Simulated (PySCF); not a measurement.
# C3H8SeSi: core binding energies at several levels of theory

Aim: compute the core binding energies of C3H8SeSi (`C=C(C)[SiH2][SeH]`) at several levels, and see how far they spread and what each costs.

The runs use PySCF 2.14.0, with density-fitted response routines of our own; the level of theory stands in each step. All values are computed, except where a source is named. Atoms count from 0, in the outputs and in this text.

### 1 Starting geometry

13 atoms, charge 0, multiplicity 1; geometry from: GFN2-xTB. The atoms were then displaced at random by about 0.01 Å, so the start is not that level's minimum.

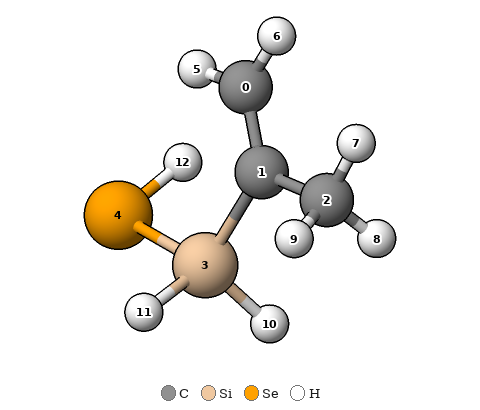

The starting geometry (carbon grey, silicon light orange, selenium orange, hydrogen white), atoms numbered; sticks join atoms by distance.

### 2 Geometry optimisation at PBE0-D3(BJ)/def2-SVP

What the job is given:

```
{"job": {"xc": "PBE0", "basis": "def2-SVP", "d3": "d3bj", "grid": 1, "shake": 0.01, "kind": "geom"}, "charge": 0, "multiplicity": 1}
C      0.128380    -0.920150     1.520180
C     -0.291100    -0.335300     0.379880
C     -1.351930    -0.957410    -0.497940
Si     0.434070     1.315950    -0.248880
Se     2.127680     2.049950     1.052970
H      0.852860    -0.439720     2.147360
H     -0.294300    -1.830760     1.867610
H     -1.668520    -1.889930    -0.076220
H     -0.935130    -1.135740    -1.465980
H     -2.181930    -0.282540    -0.587300
H      0.901380     1.164600    -1.602470
H     -0.571870     2.395970    -0.152220
H      2.856220     0.848220     1.016900
```

The run is started by

```
$ OMP_NUM_THREADS=1 python probes_run.py task.json out
```

This one command runs all jobs of the session in turn.

Output:

```text
step   0  E = -2809.16303710  max force = 0.032802
step   1  E = -2809.17005261  max force = 0.015389
step   2  E = -2809.17103261  max force = 0.002167
step   3  E = -2809.17109962  max force = 0.002415
step   4  E = -2809.17121024  max force = 0.001421
step   5  E = -2809.17128152  max force = 0.000913
step   6  E = -2809.17132434  max force = 0.001137
step   7  E = -2809.17133554  max force = 0.000748
step   8  E = -2809.17135297  max force = 0.000335
step   9  E = -2809.17135842  max force = 0.000134
optimisation converged
```

Wall time 85 s (1 thread of Arm Neoverse V1, shared host); peak memory 0.51 GiB.

Relaxation path:

```csv
step,energy from step 0 (eV),largest force component (eV/Å)
0,0.0000,1.6867
1,-0.1909,0.7913
2,-0.2176,0.1114
3,-0.2194,0.1242
4,-0.2224,0.0731
5,-0.2243,0.0469
6,-0.2255,0.0585
7,-0.2258,0.0385
8,-0.2263,0.0172
9,-0.2264,0.0069
```

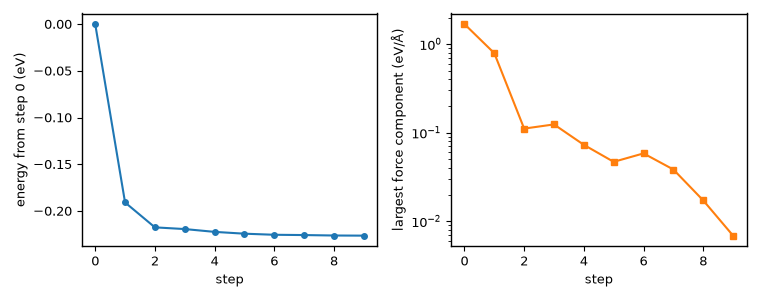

Energy and force, step by step.

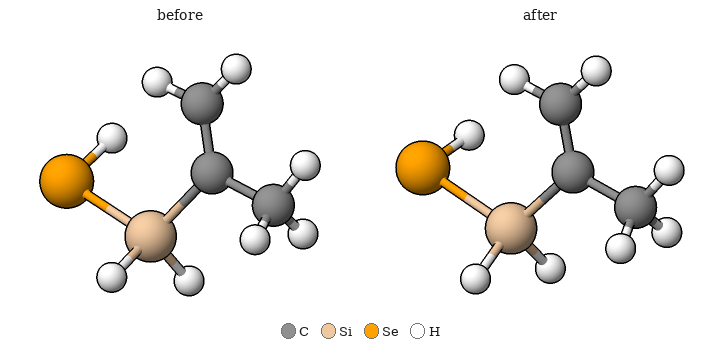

Before and after, at one scale.

Close pairs (by a distance rule), those that changed most:

```csv
bond,before (Å),after (Å),change (Å)
Se4–H12,1.406,1.471,+0.066
Si3–H10,1.440,1.496,+0.056
C0–H6,1.062,1.097,+0.035
C2–H8,1.069,1.103,+0.034
C2–H9,1.073,1.103,+0.030
C2–H7,1.071,1.101,+0.030
C1–Si3,1.910,1.881,-0.029
Si3–Se4,2.259,2.285,+0.026
```

The end geometry stands in the next job.

```csv
at the end point,value
point group (found at 0.08 Å tolerance),C1
"rotational constants (GHz, main isotopes)","6.104, 1.081, 0.941"
dipole moment (D),1.63
```

### 3 Core-electron binding energies: SCAN, X2C

What the job is given:

```
{"job": {"kind": "xps"}, "charge": 0, "multiplicity": 1}
C     -0.087204    -0.855459     1.586466
C     -0.330367    -0.326932     0.380133
C     -1.291925    -0.942981    -0.597137
Si     0.529998     1.252991    -0.168697
Se     2.096063     2.000647     1.317277
H      0.611443    -0.388105     2.288269
H     -0.585559    -1.774913     1.917749
H     -1.736185    -1.868234    -0.199037
H     -0.794110    -1.185417    -1.551100
H     -2.114046    -0.248867    -0.841309
H      1.153779     1.036245    -1.510979
H     -0.444579     2.380313    -0.286108
H      3.014213     0.888464     1.025164
```

Level: delta-SCF UKS SCAN, pcX-2 on the ionised atom, pcseg-1 elsewhere, spin-free X2C.

Output:

```text
ground state, core basis on atom 0 (C), 158 functions
  cycle   1  E = -2832.51877539  |g| = 4.63e-01
  cycle   2  E = -2832.47498234  |g| = 6.01e-01
  cycle   3  E = -2832.58079773  |g| = 4.97e-02
  cycle   4  E = -2832.58145486  |g| = 2.51e-02
  cycle   5  E = -2832.58162994  |g| = 7.49e-03
  cycle   6  E = -2832.58164398  |g| = 4.14e-03
  cycle   7  E = -2832.58164759  |g| = 1.44e-03
  cycle   8  E = -2832.58164671  |g| = 2.95e-04
  E(ground) = -2832.62797602 Eh
hole in C 1s of atom 0
  cycle   1  E = -2821.33261697  |g| = 1.51e+00
  cycle   2  E = -2819.40920820  |g| = 2.10e+00
  cycle   3  E = -2821.52814078  |g| = 7.61e-01
  cycle   4  E = -2821.82514323  |g| = 4.43e-01
  cycle   5  E = -2821.90667108  |g| = 1.77e-01
  cycle   6  E = -2821.92136971  |g| = 3.63e-02
  cycle   7  E = -2821.92207004  |g| = 1.22e-02
  cycle   8  E = -2821.92218717  |g| = 5.22e-03
  cycle   9  E = -2821.92221499  |g| = 2.42e-03
  cycle  10  E = -2821.92222218  |g| = 1.11e-03
  cycle  11  E = -2821.92222409  |g| = 6.62e-04
  cycle  12  E = -2821.92222588  |g| = 1.95e-04
  E(ion) = -2821.96775443 Eh   <S^2> = 0.7873   hole on atom = 1.000   binding energy = 290.079 eV
ground state, core basis on atom 1 (C), 158 functions
  cycle   1  E = -2832.58309388  |g| = 6.19e-02
  cycle   2  E = -2832.58242591  |g| = 5.74e-02
  cycle   3  E = -2832.58281215  |g| = 4.24e-02
  cycle   4  E = -2832.58329343  |g| = 6.84e-03
  cycle   5  E = -2832.58330811  |g| = 8.88e-04
  cycle   6  E = -2832.58331023  |g| = 2.62e-04
  E(ground) = -2832.62978074 Eh
hole in C 1s of atom 1
  cycle   1  E = -2821.32680455  |g| = 1.52e+00
  cycle   2  E = -2818.78493966  |g| = 2.36e+00
  cycle   3  E = -2821.59510625  |g| = 6.77e-01
  cycle   4  E = -2821.85108143  |g| = 3.68e-01
  cycle   5  E = -2821.89699278  |g| = 2.08e-01
  cycle   6  E = -2821.91756289  |g| = 4.96e-02
  cycle   7  E = -2821.91902879  |g| = 1.58e-02
  cycle   8  E = -2821.91929419  |g| = 8.11e-03
  cycle   9  E = -2821.91941045  |g| = 5.43e-03
  cycle  10  E = -2821.91948787  |g| = 4.06e-03
  cycle  11  E = -2821.91953588  |g| = 2.67e-03
  cycle  12  E = -2821.91956254  |g| = 1.25e-03
  cycle  13  E = -2821.91956647  |g| = 5.28e-04
  cycle  14  E = -2821.91956980  |g| = 1.99e-04
  E(ion) = -2821.96516746 Eh   <S^2> = 0.8374   hole on atom = 1.000   binding energy = 290.199 eV
ground state, core basis on atom 2 (C), 158 functions
  cycle   1  E = -2832.58040060  |g| = 5.74e-02
  cycle   2  E = -2832.58028075  |g| = 2.67e-02
  cycle   3  E = -2832.58013874  |g| = 3.46e-02
  cycle   4  E = -2832.58045034  |g| = 7.78e-03
  cycle   5  E = -2832.58046781  |g| = 2.02e-04
  E(ground) = -2832.62639112 Eh
hole in C 1s of atom 2
  cycle   1  E = -2821.32784667  |g| = 1.50e+00
  cycle   2  E = -2818.84619454  |g| = 2.34e+00
  cycle   3  E = -2821.60906813  |g| = 6.40e-01
  cycle   4  E = -2821.76630216  |g| = 4.65e-01
  cycle   5  E = -2821.87457044  |g| = 1.73e-01
  cycle   6  E = -2821.88988723  |g| = 5.15e-02
  cycle   7  E = -2821.89125897  |g| = 1.42e-02
  cycle   8  E = -2821.89139661  |g| = 6.30e-03
  cycle   9  E = -2821.89143051  |g| = 2.06e-03
  cycle  10  E = -2821.89143474  |g| = 1.23e-03
  cycle  11  E = -2821.89143624  |g| = 7.01e-04
  cycle  12  E = -2821.89143815  |g| = 4.31e-04
  E(ion) = -2821.93664932 Eh   <S^2> = 0.7685   hole on atom = 1.000   binding energy = 290.883 eV
ground state, core basis on atom 3 (Si), 169 functions
  cycle   1  E = -2832.67577906  |g| = 2.87e-01
  cycle   2  E = -2832.67576692  |g| = 4.01e-02
  cycle   3  E = -2832.67540353  |g| = 4.66e-02
  cycle   4  E = -2832.67587132  |g| = 1.97e-02
  cycle   5  E = -2832.67597769  |g| = 2.74e-03
  cycle   6  E = -2832.67597790  |g| = 2.70e-04
  E(ground) = -2832.68057662 Eh
hole in Si 1s of atom 3
  cycle   1  E = -2763.73245023  |g| = 4.35e+00
  cycle   2  E = -2763.23183745  |g| = 2.38e+00
  cycle   3  E = -2763.70766062  |g| = 1.21e+00
  cycle   4  E = -2764.61041633  |g| = 5.56e-01
  cycle   5  E = -2764.75278162  |g| = 3.01e-01
  cycle   6  E = -2764.80176877  |g| = 6.71e-02
  cycle   7  E = -2764.80418117  |g| = 1.53e-02
  cycle   8  E = -2764.80431672  |g| = 7.01e-03
  cycle   9  E = -2764.80434256  |g| = 3.07e-03
  cycle  10  E = -2764.80434713  |g| = 8.25e-04
  cycle  11  E = -2764.80434748  |g| = 3.91e-04
  E(ion) = -2764.81678148 Eh   <S^2> = 0.7528   hole on atom = 1.000   binding energy = 1846.668 eV
hole in Si 2p of atom 3
  cycle   1  E = -2828.39158886  |g| = 1.24e+00
  cycle   2  E = -2827.80697989  |g| = 1.41e+00
  cycle   3  E = -2828.52397697  |g| = 5.39e-01
  cycle   4  E = -2828.70063962  |g| = 2.22e-01
  cycle   5  E = -2828.72043381  |g| = 1.16e-01
  cycle   6  E = -2828.72849449  |g| = 1.65e-02
  cycle   7  E = -2828.72863819  |g| = 5.09e-03
  cycle   8  E = -2828.72865409  |g| = 2.31e-03
  cycle   9  E = -2828.72865733  |g| = 7.22e-04
  cycle  10  E = -2828.72865846  |g| = 2.21e-04
  E(ion) = -2828.74464814 Eh   <S^2> = 0.7530   hole on atom = 1.002   binding energy = 107.102 eV
  2p3/2 = 106.851 eV   2p1/2 = 107.476 eV
```

It took 43 s on 1 thread of Arm Neoverse V1, shared host; peak memory 0.53 GiB.

The holes in one table. −ε is the ground-state orbital energy:

```csv
hole,stands for,environment,ΔSCF (eV; 2p as the shell's mean),−ε (eV),⟨S²⟩
C1s on C0,C0,terminal =CH2 carbon,290.08,273.7,0.787
C1s on C1,C1,fully substituted alkene carbon,290.20,273.9,0.837
C1s on C2,C2,allylic methyl carbon,290.88,273.8,0.769
Si1s on Si3,Si3,"silicon bonded to C, Se, 2 H",1846.67,1793.8,0.753
Si2p on Si3,Si3,"silicon bonded to C, Se, 2 H",107.06,96.6,0.753
```

With the spin-orbit splitting: Si3 2p3/2 106.85, 2p1/2 107.48 eV. The table gives each 2p level as the mean over the whole 2p shell (two parts 2p3/2, one part 2p1/2), which differs a little from the single hole in the log.

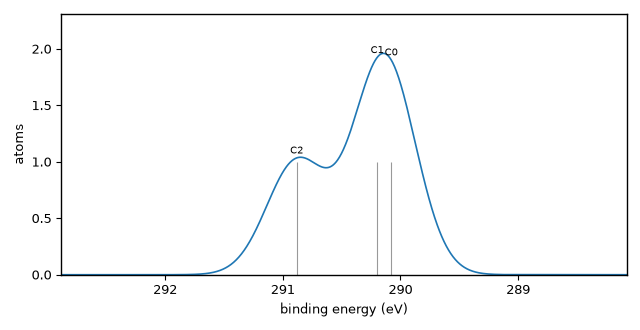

The C1s photoelectron lines, weighted by the number of atoms. Lines are broadened to a width of 0.60 eV (Gaussian).

### 4 Core-electron binding energies: B3LYP, X2C

Settings changed since step 3:

```diff
@@ -1,2 +1,2 @@
-{"job": {"kind": "xps"}, "charge": 0, "multiplicity": 1}
+{"job": {"kind": "xps", "xc": "B3LYP"}, "charge": 0, "multiplicity": 1}
 C     -0.087204    -0.855459     1.586466
```

Level: delta-SCF UKS B3LYP, pcX-2 on the ionised atom, pcseg-1 elsewhere, spin-free X2C.

Output:

```text
ground state, core basis on atom 0 (C), 158 functions
  cycle   1  E = -2832.55427893  |g| = 3.92e-01
  cycle   2  E = -2832.53888704  |g| = 4.58e-01
  cycle   3  E = -2832.59953869  |g| = 3.66e-02
  cycle   4  E = -2832.59975413  |g| = 2.81e-02
  cycle   5  E = -2832.59995925  |g| = 8.84e-03
  cycle   6  E = -2832.59997722  |g| = 1.94e-03
  cycle   7  E = -2832.59997983  |g| = 4.31e-04
  E(ground) = -2832.60317161 Eh
hole in C 1s of atom 0
  cycle   1  E = -2821.35418523  |g| = 1.51e+00
  cycle   2  E = -2819.55474684  |g| = 2.07e+00
  cycle   3  E = -2821.61255864  |g| = 6.93e-01
  cycle   4  E = -2821.87127582  |g| = 3.64e-01
  cycle   5  E = -2821.92625140  |g| = 1.33e-01
  cycle   6  E = -2821.93448603  |g| = 2.42e-02
  cycle   7  E = -2821.93479456  |g| = 7.34e-03
  cycle   8  E = -2821.93484447  |g| = 2.55e-03
  cycle   9  E = -2821.93485143  |g| = 1.25e-03
  cycle  10  E = -2821.93485492  |g| = 5.85e-04
  cycle  11  E = -2821.93485624  |g| = 3.00e-04
  E(ion) = -2821.93805032 Eh   <S^2> = 0.7700   hole on atom = 1.000   binding energy = 290.213 eV
ground state, core basis on atom 1 (C), 158 functions
  cycle   1  E = -2832.60097049  |g| = 4.36e-02
  cycle   2  E = -2832.60077041  |g| = 3.32e-02
  cycle   3  E = -2832.60088692  |g| = 2.55e-02
  cycle   4  E = -2832.60105540  |g| = 3.38e-03
  cycle   5  E = -2832.60105628  |g| = 1.47e-04
  E(ground) = -2832.60421169 Eh
hole in C 1s of atom 1
  cycle   1  E = -2821.35122633  |g| = 1.53e+00
  cycle   2  E = -2819.01968165  |g| = 2.29e+00
  cycle   3  E = -2821.66826605  |g| = 6.19e-01
  cycle   4  E = -2821.89272634  |g| = 2.97e-01
  cycle   5  E = -2821.92360365  |g| = 1.48e-01
  cycle   6  E = -2821.93382597  |g| = 2.98e-02
  cycle   7  E = -2821.93432539  |g| = 8.59e-03
  cycle   8  E = -2821.93440449  |g| = 3.15e-03
  cycle   9  E = -2821.93442924  |g| = 1.91e-03
  cycle  10  E = -2821.93444372  |g| = 1.03e-03
  cycle  11  E = -2821.93444668  |g| = 4.32e-04
  E(ion) = -2821.93759127 Eh   <S^2> = 0.7782   hole on atom = 1.000   binding energy = 290.254 eV
ground state, core basis on atom 2 (C), 158 functions
  cycle   1  E = -2832.59848333  |g| = 4.37e-02
  cycle   2  E = -2832.59842537  |g| = 2.26e-02
  cycle   3  E = -2832.59845856  |g| = 1.89e-02
  cycle   4  E = -2832.59854064  |g| = 5.22e-03
  cycle   5  E = -2832.59854870  |g| = 2.42e-04
  E(ground) = -2832.60165366 Eh
hole in C 1s of atom 2
  cycle   1  E = -2821.34967314  |g| = 1.51e+00
  cycle   2  E = -2820.54459579  |g| = 1.87e+00
  cycle   3  E = -2821.82239705  |g| = 3.89e-01
  cycle   4  E = -2821.84907141  |g| = 3.21e-01
  cycle   5  E = -2821.90388918  |g| = 5.07e-02
  cycle   6  E = -2821.90509737  |g| = 1.38e-02
  cycle   7  E = -2821.90520871  |g| = 3.04e-03
  cycle   8  E = -2821.90521674  |g| = 1.43e-03
  cycle   9  E = -2821.90521819  |g| = 5.78e-04
  cycle  10  E = -2821.90521848  |g| = 2.61e-04
  E(ion) = -2821.90831100 Eh   <S^2> = 0.7599   hole on atom = 1.000   binding energy = 290.981 eV
ground state, core basis on atom 3 (Si), 169 functions
  cycle   1  E = -2832.66608942  |g| = 1.64e-01
  cycle   2  E = -2832.66614654  |g| = 3.73e-02
  cycle   3  E = -2832.66615603  |g| = 2.58e-02
  cycle   4  E = -2832.66628498  |g| = 9.15e-03
  cycle   5  E = -2832.66630906  |g| = 2.12e-03
  cycle   6  E = -2832.66630888  |g| = 1.14e-04
  E(ground) = -2832.66946128 Eh
hole in Si 1s of atom 3
  cycle   1  E = -2763.76091086  |g| = 4.39e+00
  cycle   2  E = -2763.64322606  |g| = 2.22e+00
  cycle   3  E = -2764.19122268  |g| = 9.81e-01
  cycle   4  E = -2764.72441985  |g| = 4.56e-01
  cycle   5  E = -2764.83198458  |g| = 2.00e-01
  cycle   6  E = -2764.85199548  |g| = 3.91e-02
  cycle   7  E = -2764.85283411  |g| = 6.99e-03
  cycle   8  E = -2764.85286412  |g| = 1.56e-03
  cycle   9  E = -2764.85286603  |g| = 3.92e-04
  E(ion) = -2764.85598673 Eh   <S^2> = 0.7520   hole on atom = 1.000   binding energy = 1845.299 eV
hole in Si 2p of atom 3
  cycle   1  E = -2828.38967721  |g| = 1.23e+00
  cycle   2  E = -2828.07829840  |g| = 1.25e+00
  cycle   3  E = -2828.62784056  |g| = 3.91e-01
  cycle   4  E = -2828.71886312  |g| = 1.54e-01
  cycle   5  E = -2828.72871130  |g| = 7.57e-02
  cycle   6  E = -2828.73185682  |g| = 7.79e-03
  cycle   7  E = -2828.73189313  |g| = 1.49e-03
  cycle   8  E = -2828.73189562  |g| = 6.71e-04
  cycle   9  E = -2828.73189584  |g| = 2.19e-04
  E(ion) = -2828.73500200 Eh   <S^2> = 0.7533   hole on atom = 1.002   binding energy = 107.062 eV
  2p3/2 = 106.806 eV   2p1/2 = 107.427 eV
```

Run time: 58 s. Hardware: 1 thread of Arm Neoverse V1, shared host; peak memory 0.73 GiB.

The holes in one table. −ε is the ground-state orbital energy:

```csv
hole,stands for,environment,ΔSCF (eV; 2p as the shell's mean),−ε (eV),⟨S²⟩
C1s on C0,C0,terminal =CH2 carbon,290.21,277.1,0.770
C1s on C1,C1,fully substituted alkene carbon,290.25,277.2,0.778
C1s on C2,C2,allylic methyl carbon,290.98,277.2,0.760
Si1s on Si3,Si3,"silicon bonded to C, Se, 2 H",1845.30,1803.4,0.752
Si2p on Si3,Si3,"silicon bonded to C, Se, 2 H",107.01,99.2,0.753
```

With the spin-orbit splitting: Si3 2p3/2 106.81, 2p1/2 107.43 eV. The table gives each 2p level as the mean over the whole 2p shell (two parts 2p3/2, one part 2p1/2), which differs a little from the single hole in the log.

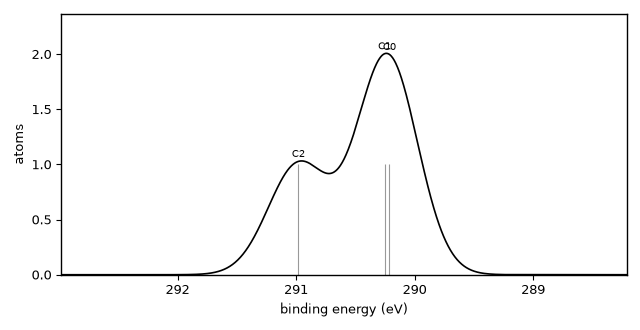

The C1s photoelectron lines, weighted by the number of atoms. Lines are broadened to a width of 0.60 eV (Gaussian).

(Continued in part 2 of 3.)
